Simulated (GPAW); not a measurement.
## Ti2CCl2 MXene monolayer: work function by functional and basis

Wanted: work functions and dipole of Ti2CCl2 MXene monolayer, with the cost of each level.

Program: GPAW 26.7.0. Level of theory: GPAW, PAW setups; layer in a repeated cell with vacuum, relaxation of atoms and in-plane cell, in the first sound run; inputs show where later runs differ. Results are calculated unless marked as measured.

**1. The structure**

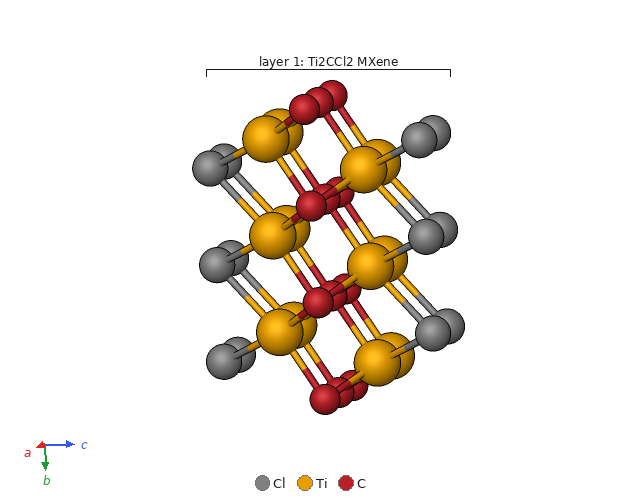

Start, viewed from the side, with the c axis across the page; chlorine grey, titanium orange, carbon red. 2×3×1 cells are drawn. Some periodic images of atoms are drawn too.

The cell holds 5 atoms: 2 Cl, 2 Ti and 1 C. Cell: a = 3.100 Å, b = 3.100 Å, c = 23.822 Å, α = 90.0°, β = 90.0°, γ = 120.0°. Vacuum lies along c.

**2. Relaxation**

The atoms are relaxed first, since the surface dipole, and with it the work function, follows the positions of the outer layers.

The input, run.py:

```python
import json
import numpy as np
from ase import Atoms
from ase.filters import FrechetCellFilter
from ase.optimize import BFGS
from gpaw import GPAW, PW

slab = Atoms(
    ['Cl', 'Ti', 'C', 'Ti', 'Cl'],
    positions=[
        [-0.00000, 1.78992, 9.00000],
        [1.55012, 0.89496, 10.68753],
        [0.00000, 0.00000, 11.91081],
        [-0.00000, 1.78992, 13.13408],
        [1.55012, 0.89496, 14.82161]],
    cell=[[3.10024, 0.0, 0.0], [-1.55012, 2.68489, 0.0], [0.0, 0.0, 23.8216]],
    pbc=[True, True, True])

slab.calc = GPAW(mode=PW(600), xc='PBE', kpts={'size': (12, 12, 1), 'gamma': True},
                 occupations={'name': 'fermi-dirac', 'width': 0.05}, nbands='160%',
                 convergence={'density': 1e-05}, maxiter=200,
                 symmetry={'tolerance': 1e-3}, txt='slab.txt')
result = {}
# The in-plane cell is free; stress needs a cell that repeats along all three vectors
path = []
opt = BFGS(FrechetCellFilter(slab, mask=[1, 1, 0, 0, 0, 1]), maxstep=0.2)
opt.attach(lambda: path.append((slab.get_potential_energy(), slab.positions.tolist(), slab.get_forces().tolist())))
result['relaxed'] = bool(opt.run(fmax=0.02, steps=45))
result['path'] = path
result['cell'] = slab.cell.tolist()
print('in-plane lattice', slab.cell.cellpar().round(4)[[0, 1, 5]])
energy = slab.get_potential_energy()
fermi = slab.calc.get_fermi_level()
v = slab.calc.get_electrostatic_potential().mean((0, 1)) - fermi
n = slab.calc.get_pseudo_density().mean((0, 1))
L = slab.cell[2, 2]
z = np.arange(len(v)) * L / len(v)
low, high = slab.positions[:, 2].min(), slab.positions[:, 2].max()
below, above = np.interp([low - 6.8, high + 6.8], z, v)
slopes = [np.interp(x, z, np.gradient(v, z)) for x in (low - 6.8, high + 6.8)]
eps = np.array([[slab.calc.get_eigenvalues(k, s) for k in range(len(slab.calc.get_ibz_k_points()))]
                for s in range(slab.calc.get_number_of_spins())]) - fermi
top, bottom = eps[eps < 0].max(), eps[eps > 0].min()
dipole = slab.get_dipole_moment()[2]
print(f'energy {energy:.4f} eV, Fermi level {fermi:.4f} eV, dipole {dipole:.5f} e A')
print(f'potential 6.8 A off the faces, from the Fermi level: lower {below:.4f} eV, upper {above:.4f} eV')
print(f'slope of the potential there: lower {slopes[0]:.5f}, upper {slopes[1]:.5f} eV/A')
print(f'nearest levels on the mesh: {top:.4f} and {bottom:.4f} eV')
print('magnetic moment', round(slab.get_magnetic_moment(), 3))
result.update(energy=energy, fermi=fermi, dipole=dipole, below=below, above=above, slopes=slopes, edges=[top, bottom],
              z=z.tolist(), v=v.tolist(), n=n.tolist(), positions=slab.positions.tolist(),
              forces=slab.get_forces(apply_constraint=False).tolist(), moments=slab.get_magnetic_moments().tolist())
json.dump(result, open('result.json', 'w'))
```

Started as:

```sh
OMP_NUM_THREADS=1 OPENBLAS_NUM_THREADS=1 python run.py
```

Log:

```text
Step          Energy          fmax
BFGS:    0      -32.646736        1.901930
BFGS:    1      -32.750741        1.172847
BFGS:    2      -32.862900        0.676151
BFGS:    3      -32.901560        0.644557
BFGS:    4      -32.964629        0.836649
BFGS:    5      -33.023121        0.702066
BFGS:    6      -33.061071        0.210332
BFGS:    7      -33.063641        0.124160
BFGS:    8      -33.064445        0.105039
BFGS:    9      -33.065367        0.118928
BFGS:   10      -33.065795        0.060694
BFGS:   11      -33.065947        0.010137
in-plane lattice [  3.2307   3.2307 120.    ]
energy -33.0565 eV, Fermi level -0.1938 eV, dipole 0.00020 e A
potential 6.8 A off the faces, from the Fermi level: lower 4.6194 eV, upper 4.6187 eV
slope of the potential there: lower 0.00017, upper 0.00013 eV/A
nearest levels on the mesh: -0.0122 and 0.0113 eV
magnetic moment 0.0
```

Wall time 18 min (1 thread of Intel Xeon Platinum 8259CL at 2.50GHz (Skylake/Cascade Lake), shared host); peak memory 0.48 GiB.

This run has no spin polarisation, although Ti can carry a moment.

Numbers from this step:

```yaml
dipole_along_the_normal: 2.02e-4 e·Å
levels_nearest_the_fermi_level_on_the_mesh: -0.01225, 0.01130 eV from the Fermi level
```

The electrostatic potential energy of an electron (without an applied field's), less the Fermi level, planar mean oscillates, so the rows of the table below give means over windows of 1.59 Å about each position, cut where the curve ends. Its maxima inside the range that stand out by 2 % of the span (Å: eV): 9.9: -3.77, 11.5: -7.94, 12.4: -7.94, 13.9: -3.77. Its minima: 9.2: -18.7, 10.9: -16.3, 11.9: -11.7, 13.0: -16.3, 14.6: -18.7.

Electrostatic potential energy of an electron (without an applied field's), less the Fermi level, planar mean against z; means over each step:

```tsv
z (Å)	electrostatic potential energy of an electron (without an applied field's), less the Fermi level, planar mean (eV)
0.80	4.62
2.39	4.62
3.98	4.62
5.57	4.62
7.16	4.46
8.75	-7.08
10.34	-9.65
11.93	-9.73
13.52	-9.59
15.11	-6.84
16.70	4.47
18.29	4.62
19.88	4.62
21.47	4.62
23.06	4.62
```

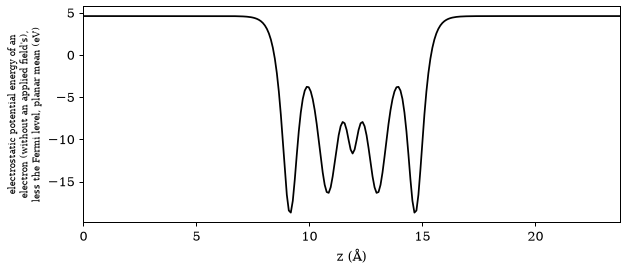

Electrostatic potential energy of an electron (without an applied field's), less the Fermi level, planar mean, plotted against z.

The pseudo valence density, planar mean oscillates, so the rows of the table below give means over windows of 1.41 Å about each position, cut where the curve ends. Its maxima inside the range that stand out by 2 % of the span (Å: e/Å³): 9.4: 0.548, 10.8: 1.36, 13.1: 1.36, 14.5: 0.548. Its minima: 10.1: 0.335, 11.8: 0.540, 13.8: 0.335.

Table of pseudo valence density, planar mean by z; means over each step:

```tsv
z (Å)	pseudo valence density, planar mean (e/Å³)
4.93	5.2e-6
6.34	5.4e-4
7.75	0.0654
9.16	0.471
10.57	0.845
11.98	0.623
13.39	0.795
14.80	0.454
16.21	0.0411
17.62	3.3e-4
19.03	3.3e-6
```

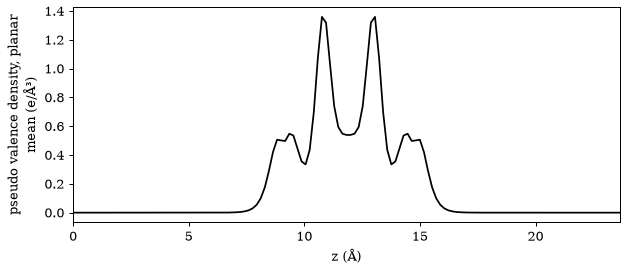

Pseudo valence density, planar mean, plotted against z.

The relaxation lowered the energy of the cell by 0.419 eV (energies extrapolated to zero smearing; the optimiser's log prints free energies). The largest force left on a free atom is 0.010 eV/Å.

**3. Plane waves, PBE**

The work function is the vacuum plateau of the electrostatic potential less the Fermi level; a dipole layer lets the two faces have plateaus of their own.

This step: GPAW, PAW setups; slab in vacuum (GPAW 26.7.0).

The cell differs from the one that the last finished run ended in (c 23.822 → 23.549 Å).

run.py: that of step 2 with these lines changed.

```diff
@@ -3,4 +3,2 @@
 from ase import Atoms
-from ase.filters import FrechetCellFilter
-from ase.optimize import BFGS
 from gpaw import GPAW, PW
@@ -10,23 +8,16 @@
     positions=[
-        [-0.00000, 1.78992, 9.00000],
-        [1.55012, 0.89496, 10.68753],
-        [0.00000, 0.00000, 11.91081],
-        [-0.00000, 1.78992, 13.13408],
-        [1.55012, 0.89496, 14.82161]],
-    cell=[[3.10024, 0.0, 0.0], [-1.55012, 2.68489, 0.0], [0.0, 0.0, 23.8216]],
-    pbc=[True, True, True])
+        [0.00000, 1.86523, 9.00000],
+        [1.61534, 0.93261, 10.68378],
+        [0.00000, 0.00000, 11.77440],
+        [0.00000, 1.86523, 12.86501],
+        [1.61534, 0.93261, 14.54879]],
+    cell=[[3.23068, 0.0, 0.0], [-1.61534, 2.79785, 0.0], [0.0, 0.0, 23.5488]],
+    pbc=[True, True, False])
 
-slab.calc = GPAW(mode=PW(600), xc='PBE', kpts={'size': (12, 12, 1), 'gamma': True},
+slab.calc = GPAW(mode=PW(500), xc='PBE', kpts={'size': (12, 12, 1), 'gamma': True},
                  occupations={'name': 'fermi-dirac', 'width': 0.05}, nbands='160%',
                  convergence={'density': 1e-05}, maxiter=200,
+                 poissonsolver={'dipolelayer': 'xy'},
                  symmetry={'tolerance': 1e-3}, txt='slab.txt')
 result = {}
-# The in-plane cell is free; stress needs a cell that repeats along all three vectors
-path = []
-opt = BFGS(FrechetCellFilter(slab, mask=[1, 1, 0, 0, 0, 1]), maxstep=0.2)
-opt.attach(lambda: path.append((slab.get_potential_energy(), slab.positions.tolist(), slab.get_forces().tolist())))
-result['relaxed'] = bool(opt.run(fmax=0.02, steps=45))
-result['path'] = path
-result['cell'] = slab.cell.tolist()
-print('in-plane lattice', slab.cell.cellpar().round(4)[[0, 1, 5]])
 energy = slab.get_potential_energy()
```

Log:

```text
energy -32.9893 eV, Fermi level -0.1425 eV, dipole -0.00010 e A
potential 6.8 A off the faces, from the Fermi level: lower 4.6178 eV, upper 4.6206 eV
slope of the potential there: lower 0.00001, upper -0.00001 eV/A
nearest levels on the mesh: -0.0122 and 0.0114 eV
magnetic moment 0.0
```

It took 1.8 min on 1 thread; peak memory 0.28 GiB.

This step gave:

* dipole along the normal: -1.02e-4 e·Å
* levels nearest the Fermi level on the mesh: -0.01222, 0.01135 eV from the Fermi level
* upper work function: 4.621 eV
* lower work function: 4.618 eV

The electrostatic potential energy of an electron (without an applied field's), less the Fermi level, planar mean oscillates, so the rows of the table below give means over windows of 1.6 Å about each position, cut where the curve ends. Its maxima inside the range that stand out by 2 % of the span (Å: eV): 9.8: -3.74, 11.4: -7.99, 12.2: -7.99, 13.8: -3.74. Its minima: 9.0: -18.7, 10.6: -16.3, 11.8: -11.7, 12.9: -16.3, 14.5: -18.7.

The electrostatic potential energy of an electron (without an applied field's), less the Fermi level, planar mean by z; means over each step:

```tsv
z (Å)	electrostatic potential energy of an electron (without an applied field's), less the Fermi level, planar mean (eV)
0.80	4.62
2.40	4.62
4.00	4.62
5.60	4.62
7.20	4.32
8.80	-8.24
10.40	-10.2
12.00	-10.3
13.60	-9.40
15.20	-4.33
16.80	4.56
18.40	4.62
20.00	4.62
21.60	4.62
23.20	4.62
```

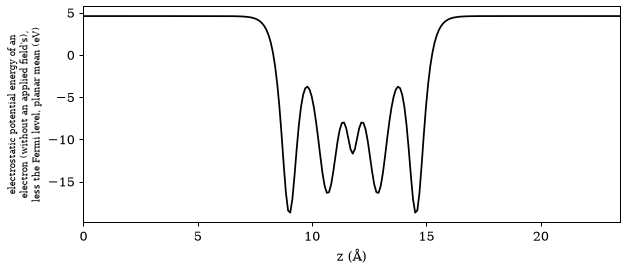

Electrostatic potential energy of an electron (without an applied field's), less the Fermi level, planar mean against z.

The pseudo valence density, planar mean oscillates, so the rows of the table below give means over windows of 1.51 Å about each position, cut where the curve ends. Its maxima inside the range that stand out by 2 % of the span (Å: e/Å³): 9.2: 0.551, 10.7: 1.38, 12.8: 1.38, 14.3: 0.551. Its minima: 9.8: 0.340, 11.9: 0.540, 13.8: 0.340.

Pseudo valence density, planar mean against z; means over each step:

```tsv
z (Å)	pseudo valence density, planar mean (e/Å³)
5.29	2.8e-5
6.80	0.00451
8.31	0.279
9.82	0.571
11.33	0.795
12.84	0.874
14.35	0.464
15.86	0.0892
17.37	5.6e-4
18.88	3.9e-6
```

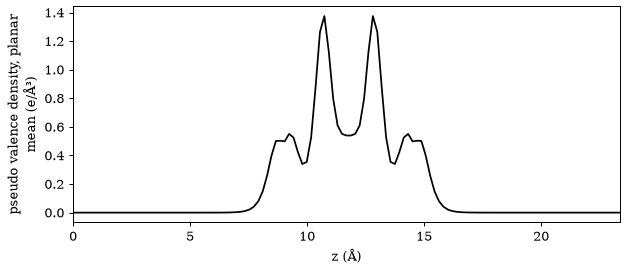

Pseudo valence density, planar mean, plotted against z.

The potential is flat to 1.3e-5 eV/Å where it is read, so the vacuum is wide enough.

**4. Self-consistent run: xc = "vdW-DF2"**

The same geometry under vdW-DF2, to see how far the functional moves the levels against the vacuum (the van der Waals functionals take revPBE setups).

run.py: that of step 3 with these lines changed.

```diff
@@ -16,3 +16,3 @@
 
-slab.calc = GPAW(mode=PW(500), xc='PBE', kpts={'size': (12, 12, 1), 'gamma': True},
+slab.calc = GPAW(mode=PW(500), xc='vdW-DF2', kpts={'size': (12, 12, 1), 'gamma': True},
                  occupations={'name': 'fermi-dirac', 'width': 0.05}, nbands='160%',
```

Log:

```text
energy -179.2127 eV, Fermi level -0.4860 eV, dipole -0.00010 e A
potential 6.8 A off the faces, from the Fermi level: lower 5.0900 eV, upper 5.0927 eV
slope of the potential there: lower -0.00017, upper 0.00017 eV/A
nearest levels on the mesh: -0.0089 and 0.0044 eV
magnetic moment 0.0
```

It took 2.2 min on 1 thread; peak memory 0.48 GiB.

Numbers from this step:

```
levels nearest the Fermi level on the mesh : -0.008919, 0.004447 eV from the Fermi level
upper work function                        : 5.093 eV
lower work function                        : 5.090 eV
```

The electrostatic potential energy of an electron (without an applied field's), less the Fermi level, planar mean oscillates, so the rows of the table below give means over windows of 1.6 Å about each position, cut where the curve ends. Its maxima inside the range that stand out by 2 % of the span (Å: eV): 9.8: -3.76, 11.4: -7.96, 12.2: -7.96, 13.8: -3.76. Its minima: 9.0: -18.5, 10.6: -16.4, 11.8: -11.6, 12.9: -16.4, 14.5: -18.5.

Electrostatic potential energy of an electron (without an applied field's), less the Fermi level, planar mean against z; means over each step:

```tsv
z (Å)	electrostatic potential energy of an electron (without an applied field's), less the Fermi level, planar mean (eV)
0.80	5.09
2.40	5.09
4.00	5.09
5.60	5.09
7.20	4.76
8.80	-8.01
10.40	-10.2
12.00	-10.3
13.60	-9.40
15.20	-4.02
16.80	5.01
18.40	5.09
20.00	5.09
21.60	5.09
23.20	5.09
```

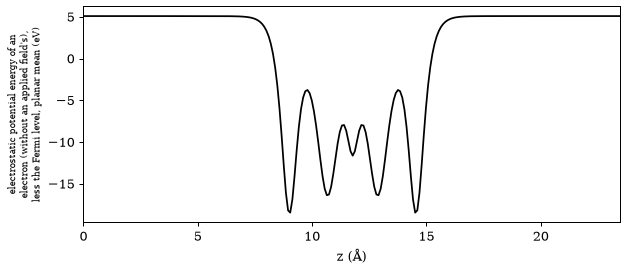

Electrostatic potential energy of an electron (without an applied field's), less the Fermi level, planar mean, plotted against z.

The pseudo valence density, planar mean oscillates, so the rows of the table below give means over windows of 1.51 Å about each position, cut where the curve ends. Its maxima inside the range that stand out by 2 % of the span (Å: e/Å³): 9.2: 0.553, 10.7: 1.38, 12.8: 1.38, 14.3: 0.553. Its minima: 9.8: 0.336, 11.9: 0.541, 13.8: 0.336.

Table of pseudo valence density, planar mean by z; means over each step:

```tsv
z (Å)	pseudo valence density, planar mean (e/Å³)
5.29	3.9e-5
6.80	0.00490
8.31	0.279
9.82	0.569
11.33	0.796
12.84	0.873
14.35	0.464
15.86	0.0895
17.37	6.5e-4
18.88	8.1e-6
```

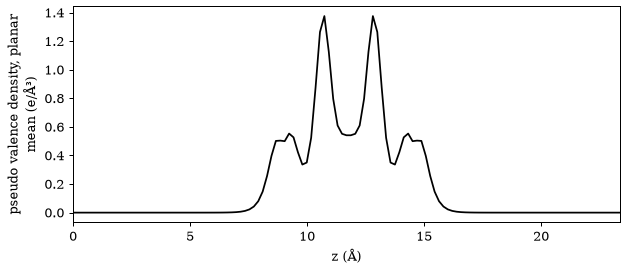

Pseudo valence density, planar mean, plotted against z.

Force by atom:

```tsv
atom	x (eV/Å)	y (eV/Å)	z (eV/Å)	size
Cl1	0.000	0.000	-0.517	0.517
Ti2	0.000	0.000	-0.142	0.142
C3	0.000	0.000	0.000	0.000
Ti4	0.000	0.000	0.142	0.142
Cl5	0.000	0.000	0.517	0.517
```

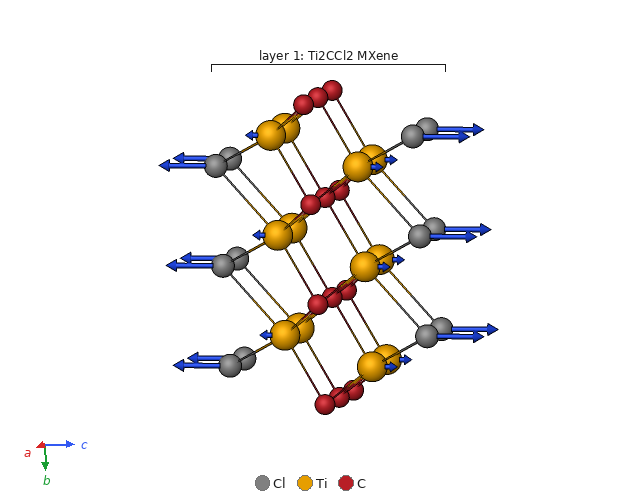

Force as arrows, the longest 0.517 eV/Å. 2×3×1 cells are drawn. Some periodic images of atoms are drawn too.

The upper face's work function is 5.093 eV, against 4.621 eV in the first plane-wave PBE run at this geometry.

**5. OptPBE vdW: xc = "optPBE-vdW"**

The same geometry under optPBE-vdW, to see how far the functional moves the levels against the vacuum (the van der Waals functionals take revPBE setups).

run.py: that of step 4 with these lines changed.

```diff
@@ -16,3 +16,3 @@
 
-slab.calc = GPAW(mode=PW(500), xc='vdW-DF2', kpts={'size': (12, 12, 1), 'gamma': True},
+slab.calc = GPAW(mode=PW(500), xc='optPBE-vdW', kpts={'size': (12, 12, 1), 'gamma': True},
                  occupations={'name': 'fermi-dirac', 'width': 0.05}, nbands='160%',
```

Log:

```text
energy -61.0114 eV, Fermi level -0.3388 eV, dipole -0.00010 e A
potential 6.8 A off the faces, from the Fermi level: lower 4.8728 eV, upper 4.8756 eV
slope of the potential there: lower 0.00001, upper -0.00001 eV/A
nearest levels on the mesh: -0.0139 and 0.0076 eV
magnetic moment 0.0
```

Run time: 2.3 min. Hardware: 1 thread; peak memory 0.48 GiB.

This step gave:

```
levels nearest the Fermi level on the mesh : -0.01394, 0.007607 eV from the Fermi level
upper work function                        : 4.876 eV
lower work function                        : 4.873 eV
```

The upper face's work function is 4.876 eV, against 4.621 eV in the first plane-wave PBE run at this geometry.

**6. Self-consistent run: xc = "revPBE"**

The same geometry under revPBE, to see how far the functional moves the levels against the vacuum.

run.py: that of step 5 with these lines changed.

```diff
@@ -16,3 +16,3 @@
 
-slab.calc = GPAW(mode=PW(500), xc='optPBE-vdW', kpts={'size': (12, 12, 1), 'gamma': True},
+slab.calc = GPAW(mode=PW(500), xc='revPBE', kpts={'size': (12, 12, 1), 'gamma': True},
                  occupations={'name': 'fermi-dirac', 'width': 0.05}, nbands='160%',
```

Log:

```text
energy -31.3630 eV, Fermi level -0.0418 eV, dipole -0.00010 e A
potential 6.8 A off the faces, from the Fermi level: lower 4.5099 eV, upper 4.5127 eV
slope of the potential there: lower 0.00001, upper -0.00001 eV/A
nearest levels on the mesh: -0.0125 and 0.0127 eV
magnetic moment 0.0
```

Wall time 1.8 min (1 thread); peak memory 0.28 GiB.

This step gave:

| Property | Result |
| --- | --- |
| levels nearest the Fermi level on the mesh | -0.01248, 0.01273 eV from the Fermi level |
| upper work function | 4.513 eV |
| lower work function | 4.510 eV |

The upper face's work function is 4.513 eV, against 4.621 eV in the first plane-wave PBE run at this geometry.

**7. Self-consistent run: xc = "RPBE"**

The same geometry under RPBE, to see how far the functional moves the levels against the vacuum.

run.py: that of step 6 with these lines changed.

```diff
@@ -16,3 +16,3 @@
 
-slab.calc = GPAW(mode=PW(500), xc='revPBE', kpts={'size': (12, 12, 1), 'gamma': True},
+slab.calc = GPAW(mode=PW(500), xc='RPBE', kpts={'size': (12, 12, 1), 'gamma': True},
                  occupations={'name': 'fermi-dirac', 'width': 0.05}, nbands='160%',
```

Log:

```text
energy -31.0888 eV, Fermi level -0.0330 eV, dipole -0.00010 e A
potential 6.8 A off the faces, from the Fermi level: lower 4.5118 eV, upper 4.5145 eV
slope of the potential there: lower 0.00001, upper -0.00001 eV/A
nearest levels on the mesh: -0.0124 and 0.0135 eV
magnetic moment 0.0
```

Elapsed: 1.8 min, on 1 thread; peak memory 0.28 GiB.

This step gave:

```
levels nearest the Fermi level on the mesh : -0.01236, 0.01347 eV from the Fermi level
upper work function                        : 4.515 eV
lower work function                        : 4.512 eV
```

The upper face's work function is 4.515 eV, against 4.621 eV in the first plane-wave PBE run at this geometry.

(Continued in part 2 of 2.)

[Logs are printed without paths, hosts, clocks, repeated set-up lines and the standing remarks that a program may print on its own settings, such as how far it seeks lower states.]

[Hosts, paths, dates, database ids (printed as entryN), source tags and the programs' standing remarks are cut or masked in the printed files.]
